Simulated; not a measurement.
## Run report: InP, single-point calculation

- system: InP (2 atoms in the cell)
- method: DFT, PBE, all-electron datasets made for the crystal

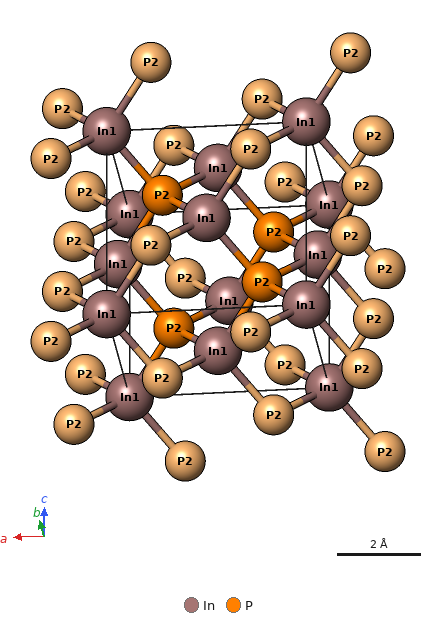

Figure 1. The structure as given in the input (ball-and-stick view of the cell 4 times as large as that of the calculation, set on its symmetry axes, seen at an oblique angle; neighbours outside the cell are drawn fainter; atoms are numbered from 1 in the order of the input).

The input
```yaml
crystal:
  lattice:
    - [0.0, 2.4415226263, 2.4415226263]
    - [2.4415226263, 0.0, 2.4415226263]
    - [2.4415226263, 2.4415226263, 0.0]
  atoms:
    - { symbol: In, position: [0.0, 0.0, 0.0] }
    - { symbol: P, position: [0.25, 0.25, 0.25] }
  symmetry: { detect: false }
kpoints:
  mp_grid: { grid: [11, 11, 11] }
scf:
  occupations: { method: fermi_dirac, width: 0.1 }
  mixing: { algorithm: anderson, beta: 0.1 }
hamiltonian:
  xc: pbe
  pseudopotentials: { kind: all_electron, datasets: crystal }
output:
  forces: true
  stress: true
  eigenvalues: true
```

Run on 1 thread of Intel Xeon (Sapphire Rapids), 64 GiB of memory available, shared host.

Run as:
```bash
dft run input.yaml --threads 1 --pin off --max-ram 2048MiB --backend cpu --events-out ev --progress --plain --runs-dir out
```

What the program printed
```
hamiltonian.pseudopotentials.datasets: crystal makes datasets for this crystal and solves the spheres of its atoms anew in each pass: cutoff 440.0 eV, the density's 1760.0 eV; recipe ebe9f1407a1d.33, for an error of 0.50 meV an atom under PBE, 1.0 meV for the cell; an energy difference from a run of another recipe may be off by several times the error for the cell, under r2SCAN by more, where some 0.1 meV an atom stays at smaller errors; P in spheres of 1.005 Å, 13 of its electrons in bands; In in spheres of 1.106 Å, 21 of its electrons in bands
Engine: dft, x86_64-unknown-linux-gnu
Pseudopotentials: kind: all_electron
Pseudopotential: In, paw, valence charge 21, recommended cutoff 440 eV (normal), crystal/all_electron/pbe/scalar/gaussian/In, Koelling and Harmon's equation, gaussian nucleus
Pseudopotential: P, paw, valence charge 13, recommended cutoff 440 eV (normal), crystal/all_electron/pbe/scalar/gaussian/P, Koelling and Harmon's equation, gaussian nucleus
Functional definition: PBE
  parameter kappa = 0.804
  parameter beta = 0.06672455060314922
  exchange = pbe_x(kappa = kappa, mu = beta*pi^2/3)
  correlation = pbe_c(beta = beta)
Error: memory limit exceeded: the `scf loop` phase needs 2.31 GiB against the run's memory maximum of 2.00 GiB; largest carriers: site augmentations 1.58 GiB, unmodelled-tail allowance 0.28 GiB, ion tables 0.27 GiB, wavefunctions 0.13 GiB, plane-wave basis 0.03 GiB; this run sums exchange and correlation above basis.xc_grid: 1 (its plan line states the level, which a resume's fixed deck keeps): xc box scratch, where this phase holds it, is freed by typing basis.xc_grid: 1 where that is served, the dense box, on which forces and the stress change with where the atoms sit on the grid; above 1 it holds sets of fields, each of the dense FFT grid's size, one where xc_sum_sets_ram_shed is told, and more where that grid is small for the threads, which a lower --threads can ease, or where more sets divide its points along the first axis more evenly among the threads; basis.xc_grid: 2 can take less where it holds more than four sets; beside a kernel that the sum folds it holds no such fields, which stand under nonlocal-correlation fold; on files that bring a core charge a lower level frees more under converged xc re-evaluation or converged xc re-evaluation excess, where this phase holds it, and far more under ion tables or, behind the SCF, source scf tables, which hold that charge on the exchange–correlation grid, the cube of the level in points for each point of the dense grid (where the key is left out runs that use forces, runs that use the stress, dielectric runs by a finite field, finite-displacement phonons, runs of phonons.displacement_patterns under a GGA or a meta-GGA, phonons by method: dfpt, dielectric runs by the response, runs on support functions, runs on PAW files under a meta-GGA or a hybrid on one, runs at kind: all_electron or under a hybrid on a GGA, runs under a text's formulas of a gradient, and runs on PAW files that evaluate rPW86 or Becke's exchange or LYP's correlation can take a finer level, which can go by the root key accuracy; a number is taken as typed; a frozen pass over a finer state takes that state's level too); a lower level also moves a phonon response's frequencies, a U that a linear-response series measures and a field's Born charges, by the response (dielectric, § Limitations, in the input reference) or by a finite field; with basis.ecutrho_ratio left out a phonons.method: dfpt run under a GGA can take a denser grid at level 1, and more memory; under checkpoint.post_process_only, output.atomic_orbital_hamiltonian's pass stands at its saved state's level: that level is lowered only in the run that saves the state, and a lower --threads takes less chiefly on a dense grid that is small for the threads; wavefunction blocks cannot be spilled: a run that solves its atoms' spheres anew in each pass reads every wavefunction block at once
with nothing else changed it takes a maximum of at least 2.32 GiB, with nothing to spare, and 2.55 GiB leaves up to a tenth: --max-ram 2.55GiB where that set the maximum, else more of the term that did, and with no share typed, where 2.55 GiB is over 0.88 of the host's memory or its container's limit, a share of 0.88 or more that holds the maximum too (--max-ram-frac F), where one does; The budget is ten elevenths of this run's memory maximum, which was set by `override`, `--max-ram`. Only more of that lifts it, as far as the next of its terms, where there is one: `probe`, the memory found free on the host or within its container's limit (plus what this process already holds); `hard-limit-fraction`, `--max-ram-frac`'s share of the host's memory or its container's limit, at most the whole. Or run on fewer --threads (every phase holds memory for each worker), or reduce the deck (k-points, bands, cutoff, basis.xc_grid; a resume cannot: its deck is fixed); --dry-run prints the memory plan (there is none under scf.eigensolver.kind: dense, nor of a phonons: deck that is refused for the q-mesh of its integrals; under relax.cell it leaves out what runs after the relaxation; the manual's page Python interface lists what else it leaves out, under The engine at run.memory_plan())
```

What the run reported

```tsv
quantity	value
outcome	refused by the program
space group (tolerance 0.01 Å)	F-43m (216)
```

What went wrong

Settings chosen away from the usual ones: scf.mixing.algorithm = "anderson", scf.mixing.beta = 0.1, crystal.symmetry = {"detect": false}. The program refused the input: “memory limit exceeded: the `scf loop` phase needs 2.31 GiB against the run's memory maximum of 2.00 GiB; largest carriers: site augmentations 1.58 GiB, unmodelled-tail allowance 0.28 GiB, ion tables 0.27 GiB, wavefunctions 0.13 GiB, plane-wave basis 0.03 GiB …”

Run time: the run behind this (2 atoms in its input) lasted 0.87 s of wall time on one thread of Intel Xeon Platinum 8488C (Sapphire Rapids). The machine was shared, and the program was a development build.
